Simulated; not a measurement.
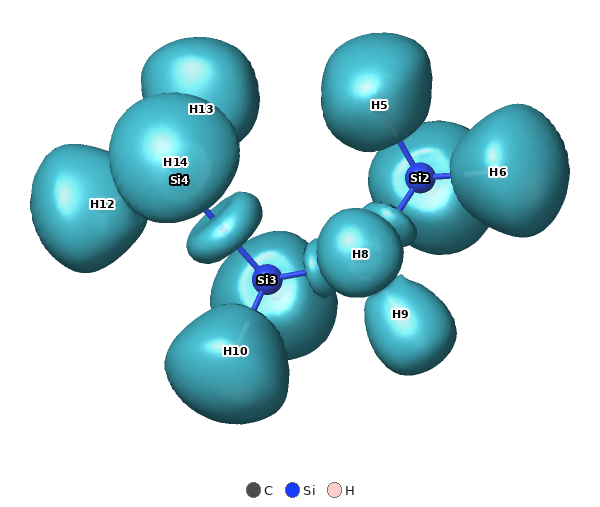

Figure 1: CH10Si3 (SMILES [SiH3]C[SiH2][SiH3]). Isosurface of the ELF at 0.85 (cyan), seen at a tilt. Only the valence region is drawn (cores and ρ < 0.01 e/Å³ removed).

Geometry: B3LYP/6-31G*.

All numbers below come from isolated molecule in a Gaussian basis; Kohn-Sham density functional theory, functional PBE0.

```yaml
atoms:
  - { symbol: C, position_ang: [0.6861, 0.6366, -0.1487] }
  - { symbol: Si, position_ang: [-0.7577, 0.0325, -1.2089] }
  - { symbol: Si, position_ang: [0.2834, 1.9705, 1.1420] }
  - { symbol: Si, position_ang: [-0.4325, 4.0115, 0.2090] }
  - { symbol: H, position_ang: [-1.3099, 1.1473, -2.0259] }
  - { symbol: H, position_ang: [-0.3199, -1.0479, -2.1357] }
  - { symbol: H, position_ang: [-1.8498, -0.5017, -0.3506] }
  - { symbol: H, position_ang: [1.4770, 1.0130, -0.8111] }
  - { symbol: H, position_ang: [1.1101, -0.2262, 0.3833] }
  - { symbol: H, position_ang: [1.4948, 2.2414, 1.9717] }
  - { symbol: H, position_ang: [-0.7728, 1.4669, 2.0675] }
  - { symbol: H, position_ang: [-0.5479, 5.0447, 1.2764] }
  - { symbol: H, position_ang: [-1.7588, 3.8825, -0.4557] }
  - { symbol: H, position_ang: [0.5441, 4.5022, -0.8049] }
```

### Identify the bonds, lone pairs and shells in this picture.

At this value the surface marks out two regions between bonded C–Si atoms (shared pairs), one region between bonded Si–Si atoms (shared pairs) and ten regions around hydrogen nuclei.

Values along some short contacts:
C–Si (1.89 Å): the ELF peaks at about 0.95 between the atoms: a shared electron pair. Si–Si (2.36 Å): the ELF peaks at about 1 between the atoms: a shared electron pair.

Run time: the run behind this (14 atoms in its input) needed 14 s (wall time) on 2 threads of Arm Neoverse V1. The command was `dft run input.yaml --threads 2 --pin off --max-ram 4350MiB --events-out events.jsonl --progress --plain --runs-dir runs`. The host was shared, so the time is rough. The program was a development build.
